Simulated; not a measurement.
# Y on Mg(0001): change of the work function, part 3 of 4

Aim: the work function of Mg(0001) at several coverages of Y (fcc site), and the dipole that each adsorbate carries.

Plane-wave DFT, PBE, built-in PAW.

So far, work function, upper face (eV): step 2 (the clean slab) 3.79; step 3 (37 atoms, coverage 0.111 ML, cell 3x3) 2.87.

### 4. Adsorbate added, k-mesh 6×6×1, coverage 0.25 ML

System of this step: Y/Mg(0001). The cell holds 17 atoms: 16 Mg and 1 Y. Its edges and angles: a = 6.420 Å, b = 6.420 Å, c = 28.710 Å, α = 90.0°, β = 90.0°, γ = 60.0°. Vacuum lies along c.

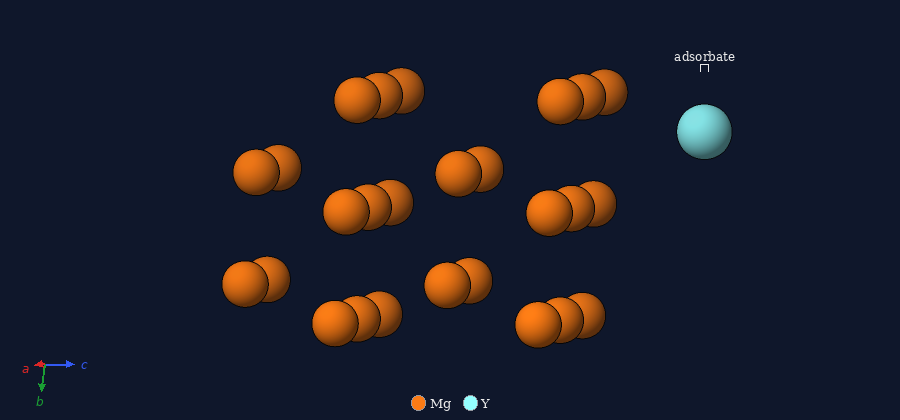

The cell of this step (magnesium orange, yttrium light teal). Some periodic images of atoms are drawn too.

Another coverage, to see how the dipoles act on each other as their distance changes.

input.yaml reads:

```yaml
crystal:
  lattice:
    - [6.4199999999, 0.0, 0.0]
    - [3.21, 5.5598830922, 0.0]
    - [0.0, 0.0, 28.7098244085]
  atoms:
    - { symbol: Mg, position: [0.3333333333, 0.3333333333, 0.3134815411] }
    - { symbol: Mg, position: [0.0, 0.0, 0.4042699751] }
    - { symbol: Mg, position: [0.3333333333, 0.3333333333, 0.4952359608] }
    - { symbol: Mg, position: [0.0, 0.0, 0.5868460408] }
    - { symbol: Mg, position: [0.3333333333, 0.8333333333, 0.3134815411] }
    - { symbol: Mg, position: [0.0, 0.5, 0.4042699751] }
    - { symbol: Mg, position: [0.3333333333, 0.8333333333, 0.4952359608] }
    - { symbol: Mg, position: [0.0, 0.5, 0.5868460408] }
    - { symbol: Mg, position: [0.8333333333, 0.3333333333, 0.3134815411] }
    - { symbol: Mg, position: [0.5, 0.0, 0.4042699751] }
    - { symbol: Mg, position: [0.8333333333, 0.3333333333, 0.4952359608] }
    - { symbol: Mg, position: [0.5, 0.0, 0.5868460408] }
    - { symbol: Mg, position: [0.8333333333, 0.8333333333, 0.3134815411] }
    - { symbol: Mg, position: [0.5, 0.5, 0.4042699751] }
    - { symbol: Mg, position: [0.8333333333, 0.8333333333, 0.4952359608] }
    - { symbol: Mg, position: [0.5, 0.5, 0.5868460408] }
    - { symbol: "Y", position: [0.1666666667, 0.1666666667, 0.6865184589] }
kpoints:
  mp_grid: { grid: [6, 6, 1] }
hamiltonian:
  xc: pbe
scf:
  occupations: { method: fermi_dirac, width: 0.1 }
  convergence: { dr2_threshold: 1.0e-08 }
efield:
  axis: 3
  dipole_correction: true
  ramp_position: 0.97
  ramp_width: 0.06
relax:
  f_tol: 0.02
  max_steps: 60
  constraints: [{ sites: [0, 1, 4, 5, 8, 9, 12, 13] }]
output:
  dos: { projected: true, e_range: [-8, 4] }
  write_potential: true
  write_density: true
  volumetric_format: npy
  elf: true
```

Launch:

```console
$ dft run input.yaml --threads 4 --pin off --max-ram 16384MiB --backend cpu --events-out ev --progress --plain --runs-dir out
```

Numbers of over 12 decimals in the logs are rounded to 6 here.

Log:

```text
[...]
Crystal: 17 atoms, lattice volume = 1024.781 Å³
Basis set: ecut = 420 eV, 20003 PW (Γ), exchange–correlation on 90×90×384 points (8 copies of the dense FFT grid, shifted against one another)
Bands: 103, of which v1, the nominal top of the filled ones, is band 86 counted from 1 (85 counted from 0)
Symmetry: 6 space group operations
[...]
k-points: 7 of 36 (time reversal used)
[...]
SCF iter   1: F=—  HF=-34625.135531 eV  |F-HF|=—  |Δ(HF+E_count)|=         —  Δρ=4.52e-3  dr2=6.72e0  ethr=1.77e-3  p=0.319 e·Å  D=5.63e-2 V/Å  ΔV_dip=-1.62 eV  dr2_dipole=3.86e0  V_vac-E_F(+/−)=2.25/3.87 eV  ⟨swp⟩=14.9  Hψ=3939  notcnv=0
[...]
SCF iter  10: F=-34624.953986 eV  HF=-34624.953986 eV  |F-HF|=1.35e-9  |Δ(HF+E_count)|=   2.45e-8  Δρ=3.62e-7  dr2=2.89e-9  ethr=5.85e-12  p=0.147 e·Å  D=2.60e-2 V/Å  ΔV_dip=-0.75 eV  dr2_dipole=8.37e-11  V_vac-E_F(+/−)=2.98/3.73 eV  ⟨swp⟩=8.7  Hψ=4556  notcnv=0
SCF 1 converged in 10 iterations: F = -34624.953986 eV  dr2 = 2.89e-9
[...]
relax step   1: F+E_penalty+E_count = -34624.95398583 eV  Δ(F+E_penalty+E_count) = +0.000e0 eV  max|allowed force component| = 8.670e-1 eV/Å  Δτ_max = 0.0000 Å  (10 SCF iters, accepted)
[...]
SCF iter   9: F=-34625.105157 eV  HF=-34625.105157 eV  |F-HF|=5.89e-10  |Δ(HF+E_count)|=   2.13e-8  Δρ=3.26e-7  dr2=1.98e-9  ethr=5.85e-12  p=0.165 e·Å  D=2.91e-2 V/Å  ΔV_dip=-0.84 eV  dr2_dipole=2.96e-10  V_vac-E_F(+/−)=2.88/3.72 eV  ⟨swp⟩=7.9  Hψ=4412  notcnv=0
SCF 2 converged in 9 iterations: F = -34625.105157 eV  dr2 = 1.98e-9
[...]
relax step   2: F+E_penalty+E_count = -34625.10515669 eV  Δ(F+E_penalty+E_count) = -1.512e-1 eV  max|allowed force component| = 6.164e-1 eV/Å  Δτ_max = 0.1933 Å  (9 SCF iters, accepted)
SCF iter   1: F=—  HF=-34625.221673 eV  |F-HF|=—  |Δ(HF+E_count)|=         —  Δρ=2.49e-3  dr2=2.69e-1  ethr=4.36e-4  p=0.165 e·Å  D=2.91e-2 V/Å  ΔV_dip=-0.84 eV  dr2_dipole=4.90e-2  V_vac-E_F(+/−)=2.90/3.73 eV  ⟨swp⟩=5.0  Hψ=1664  notcnv=0
[...]
SCF iter   9: F=-34625.195950 eV  HF=-34625.195950 eV  |F-HF|=3.91e-9  |Δ(HF+E_count)|=   3.28e-8  Δρ=5.47e-7  dr2=7.72e-9  ethr=5.85e-12  p=0.190 e·Å  D=3.36e-2 V/Å  ΔV_dip=-0.96 eV  dr2_dipole=3.65e-12  V_vac-E_F(+/−)=2.73/3.70 eV  ⟨swp⟩=8.0  Hψ=4373  notcnv=0
SCF 3 converged in 9 iterations: F = -34625.195950 eV  dr2 = 7.72e-9
relax step   3: F+E_penalty+E_count = -34625.19594968 eV  Δ(F+E_penalty+E_count) = -9.079e-2 eV  max|allowed force component| = 1.870e-1 eV/Å  Δτ_max = 0.1946 Å  (9 SCF iters, accepted)
[...]
relax step   4: F+E_penalty+E_count = -34625.24729580 eV  Δ(F+E_penalty+E_count) = -5.135e-2 eV  max|allowed force component| = 1.033e-1 eV/Å  Δτ_max = 0.1927 Å  (9 SCF iters, accepted)
[...]
relax step   5: F+E_penalty+E_count = -34625.26556264 eV  Δ(F+E_penalty+E_count) = -1.827e-2 eV  max|allowed force component| = 4.491e-2 eV/Å  Δτ_max = 0.2000 Å  (9 SCF iters, accepted)
[...]
relax step   6: F+E_penalty+E_count = -34625.26969140 eV  Δ(F+E_penalty+E_count) = -4.129e-3 eV  max|allowed force component| = 1.593e-2 eV/Å  Δτ_max = 0.1315 Å  (9 SCF iters, accepted)
[...]
relax step   7: F+E_penalty+E_count = -34625.26997787 eV  Δ(F+E_penalty+E_count) = -2.865e-4 eV  max|allowed force component| = 4.569e-2 eV/Å  Δτ_max = 0.1107 Å  (8 SCF iters, accepted)
SCF iter   1: F=—  HF=-34625.270372 eV  |F-HF|=—  |Δ(HF+E_count)|=         —  Δρ=1.12e-4  dr2=2.02e-3  ethr=2.24e-5  p=0.200 e·Å  D=3.54e-2 V/Å  ΔV_dip=-1.01 eV  dr2_dipole=8.91e-4  V_vac-E_F(+/−)=2.68/3.69 eV  ⟨swp⟩=3.0  Hψ=1238  notcnv=0
[...]
SCF iter   7: F=-34625.270482 eV  HF=-34625.270482 eV  |F-HF|=6.55e-11  |Δ(HF+E_count)|=   1.19e-8  Δρ=1.95e-7  dr2=1.32e-9  ethr=5.85e-12  p=0.200 e·Å  D=3.54e-2 V/Å  ΔV_dip=-1.02 eV  dr2_dipole=5.71e-12  V_vac-E_F(+/−)=2.68/3.69 eV  ⟨swp⟩=9.0  Hψ=4169  notcnv=0
SCF 8 converged in 7 iterations: F = -34625.270482 eV  dr2 = 1.32e-9
relax step   8: F+E_penalty+E_count = -34625.27048161 eV  Δ(F+E_penalty+E_count) = -5.037e-4 eV  max|allowed force component| = 1.968e-3 eV/Å  Δτ_max = 0.0215 Å  (7 SCF iters, accepted)
[...]
SCF converged after 7 iterations
Free energy (F): -34625.270482 eV
[...]
Internal energy: -34624.882909 eV  (E = F + TS)
E sigma→0 (E₀):  -34625.076695 eV
Entropy (-TS):   -0.387573 eV (-22.798 meV/atom)
Fermi energy:    0.468953 eV
Dipole field:    D = 0.035364 V/Å  (p = 0.200278 e·Å, saw-weighted, corrected)
Work function:   Φ+ = 2.6794 eV   Φ− = 3.6947 eV
[...]
--- Forces (eV/Å), atoms counted from 1 ---
  atom   1  Mg    -0.01474406    -0.00851249    -0.00030647
  atom   2  Mg     0.02231339     0.01288264     0.00370588
  atom   3  Mg    -0.00170418    -0.00098391    -0.00150270
  atom   4  Mg    -0.00035462    -0.00020474    -0.00156425
  atom   5  Mg     0.00000000     0.01702497    -0.00030647
  atom   6  Mg    -0.00000000    -0.02576529     0.00370588
  atom   7  Mg     0.00000000     0.00196782    -0.00150270
  atom   8  Mg     0.00000000     0.00040948    -0.00156425
  atom   9  Mg     0.01474406    -0.00851249    -0.00030647
  atom  10  Mg    -0.02231339     0.01288264     0.00370588
  atom  11  Mg     0.00170418    -0.00098391    -0.00150270
  atom  12  Mg     0.00035462    -0.00020474    -0.00156425
  atom  13  Mg     0.00000000     0.00000000    -0.00800007
  atom  14  Mg    -0.00000000    -0.00000000     0.00624777
  atom  15  Mg    -0.00000000     0.00000000     0.00154973
  atom  16  Mg    -0.00000000    -0.00000000    -0.00092708
  atom  17  Y     -0.00000000     0.00000000     0.00011997
  max |Σ_I F_I| component: 1.23e-5 eV/Å
--- Band table (eV; the first three rows and the last of 7) ---
  k-point 0: bands = [... 82 lower, -0.5838, -0.5838, -0.4102, 0.2462, 0.2525, 0.2525, 0.3510, 0.4696, ... 13 higher]
  k-point 1: bands = [... 82 lower, -0.3131, -0.2774, 0.0983, 0.2406, 0.3130, 0.4735, 0.6492, 0.8883, ... 13 higher]
  k-point 2: bands = [... 82 lower, -0.3959, 0.4332, 0.4945, 0.5432, 0.8482, 0.8874, 1.0072, 1.1356, ... 13 higher]
  k-point 6: bands = [... 82 lower, 0.1348, 0.3159, 0.4449, 0.4544, 0.6813, 0.7512, 0.7804, 0.9214, ... 13 higher]
--- Relaxed structure (8 steps of the walk, 8 accepted, 0 SCFs on fresh bases) ---
  F+E_penalty+E_count = -34625.27048161 eV   max|allowed force component| = 1.968e-3 eV/Å
  atoms:
    - { symbol: Mg, position: [0.333333, 0.333333, 0.313482] }
    - { symbol: Mg, position: [2.6667121670171404e-17, 2.6667121670171407e-17, 0.404270] }
    - { symbol: Mg, position: [0.335407, 0.335407, 0.494607] }
    - { symbol: Mg, position: [-0.00297729, -0.00297729, 0.582628] }
    - { symbol: Mg, position: [0.333333, 0.833333, 0.313482] }
    - { symbol: Mg, position: [0.0, 0.500000, 0.404270] }
    - { symbol: Mg, position: [0.335407, 0.829186, 0.494607] }
    - { symbol: Mg, position: [-0.00297729, 0.505955, 0.582628] }
    - { symbol: Mg, position: [0.833333, 0.333333, 0.313482] }
    - { symbol: Mg, position: [0.5, 2.6667121670575298e-17, 0.404270] }
    - { symbol: Mg, position: [0.829186, 0.335407, 0.494607] }
    - { symbol: Mg, position: [0.505955, -0.00297729, 0.582628] }
    - { symbol: Mg, position: [0.833333, 0.833333, 0.313482] }
    - { symbol: Mg, position: [0.5, 0.500000, 0.404270] }
    - { symbol: Mg, position: [0.833333, 0.833333, 0.493073] }
    - { symbol: Mg, position: [0.5, 0.500000, 0.615796] }
    - { symbol: Y, position: [0.166667, 0.166667, 0.669376] }
```

The job ended after 2.2 min (4 threads of Arm Neoverse V1, shared host; peak memory 2.6 GiB; 8.8 min of CPU time).

The steps of the relaxation:

| step | energy less that of the first step (eV) | largest force component (eV/Å) |
| --- | --- | --- |
| 1 | 0.0000 | 0.8670 |
| 2 | -0.1512 | 0.6164 |
| 3 | -0.2420 | 0.1870 |
| 4 | -0.2933 | 0.1033 |
| 5 | -0.3116 | 0.0449 |
| 6 | -0.3157 | 0.0159 |
| 7 | -0.3160 | 0.0457 |
| 8 | -0.3165 | 0.0020 |

The run keeps the 6 symmetry operations that it works with, so distortions that break them were not tested.

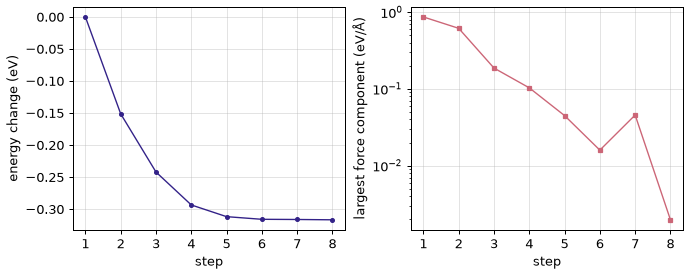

Energy and largest force along the relaxation.

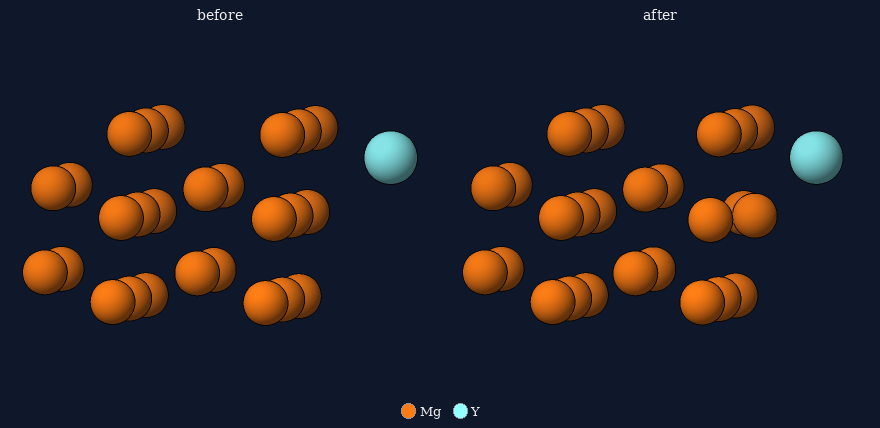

Before and after, at one scale.

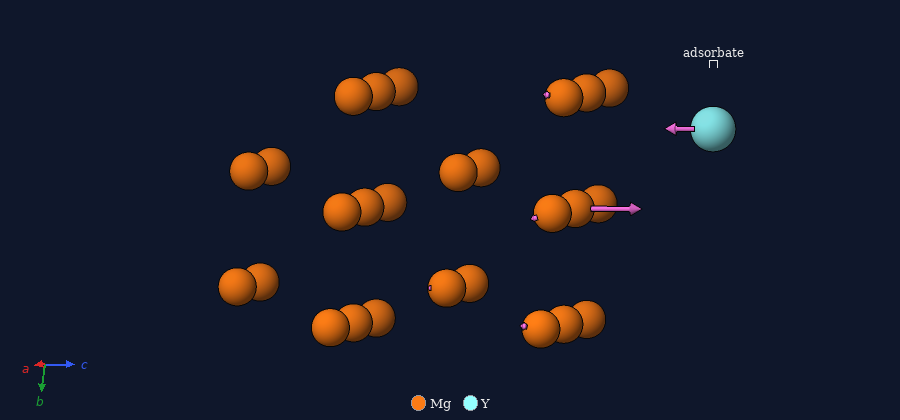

Displacements in the relaxation, exaggerated; the longest in the cell stands for 0.83 Å. Some periodic images of atoms are drawn too.

The atoms that moved most (Å):

| atom | dx | dy | dz | length |
| --- | --- | --- | --- | --- |
| Mg16 | 0.000 | 0.000 | 0.831 | 0.831 |
| Y17 | 0.000 | 0.000 | -0.492 | 0.492 |
| Mg8 | 0.000 | 0.033 | -0.121 | 0.126 |
| Mg12 | 0.029 | -0.017 | -0.121 | 0.126 |
| Mg4 | -0.029 | -0.017 | -0.121 | 0.126 |
| Mg15 | 0.000 | 0.000 | -0.062 | 0.062 |
| Mg3 | 0.020 | 0.012 | -0.018 | 0.029 |
| Mg11 | -0.020 | 0.012 | -0.018 | 0.029 |

Final coordinates:

```cif
data_structure
_symmetry_space_group_name_H-M 'P 1'
_symmetry_Int_Tables_number 1
_cell_length_a 6.4200
_cell_length_b 6.4200
_cell_length_c 28.7098
_cell_angle_alpha 90.000
_cell_angle_beta 90.000
_cell_angle_gamma 60.000
_cell_volume 1024.78
loop_
_atom_site_label
_atom_site_type_symbol
_atom_site_fract_x
_atom_site_fract_y
_atom_site_fract_z
_atom_site_occupancy
Mg1 Mg 0.33333 0.33333 0.31348 1
Mg2 Mg 0.00000 0.00000 0.40427 1
Mg3 Mg 0.33541 0.33541 0.49461 1
Mg4 Mg 0.99702 0.99702 0.58263 1
Mg5 Mg 0.33333 0.83333 0.31348 1
Mg6 Mg 0.00000 0.50000 0.40427 1
Mg7 Mg 0.33541 0.82919 0.49461 1
Mg8 Mg 0.99702 0.50595 0.58263 1
Mg9 Mg 0.83333 0.33333 0.31348 1
Mg10 Mg 0.50000 0.00000 0.40427 1
Mg11 Mg 0.82919 0.33541 0.49461 1
Mg12 Mg 0.50595 0.99702 0.58263 1
Mg13 Mg 0.83333 0.83333 0.31348 1
Mg14 Mg 0.50000 0.50000 0.40427 1
Mg15 Mg 0.83333 0.83333 0.49307 1
Mg16 Mg 0.50000 0.50000 0.61580 1
Y17 Y 0.16667 0.16667 0.66938 1
```

Numbers from this step:

```yaml
energy_at_zero_smearing: -34625.0767 eV
work_function_upper_face: 2.679 eV
work_function_lower_face: 3.695 eV
dipole_along_the_normal: 0.2003 e·Å
step_between_the_vacuum_levels: -1.015 eV
```

Running mean over 2.60652 Å of the planar mean; the ramp of the sawtooth is left out. The electron's electrostatic potential energy less the Fermi level by z:

| z (Å) | electron's electrostatic potential energy less the Fermi level (eV) |
| --- | --- |
| 4 | 3.69 |
| 5 | 3.68 |
| 6 | 3.55 |
| 7 | 2.52 |
| 8 | -2.12 |
| 9 | -4.03 |
| 10 | -4.04 |
| 11 | -4.02 |
| 12 | -4.04 |
| 13 | -4.15 |
| 14 | -4.05 |
| 15 | -3.93 |
| 16 | -3.12 |
| 17 | -3.80 |
| 18 | -3.16 |
| 19 | -1.28 |
| 20 | -0.102 |
| 21 | 1.73 |
| 22 | 2.50 |
| 23 | 2.65 |
| 24 | 2.67 |
| 25 | 2.68 |

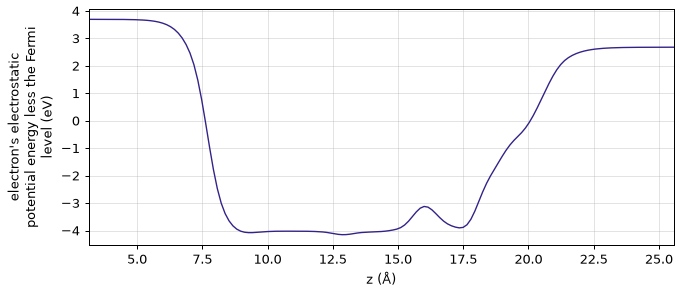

Electron's electrostatic potential energy less the Fermi level, plotted against z.

(Part 3 of 4 ends here.)

[Logs are printed without paths, hosts, clocks, repeated set-up lines and the standing remarks that a program may print on its own settings, such as how far it seeks lower states.]

[Hosts, paths, dates, database ids (printed as entryN), source tags and the programs' standing remarks are cut or masked in the printed files.]

[Maps of the electrostatic potential energy from the program leave out the sawtooth potential of an applied field or a dipole correction, so their vacuum need not be flat; planar profiles and work functions include it.]
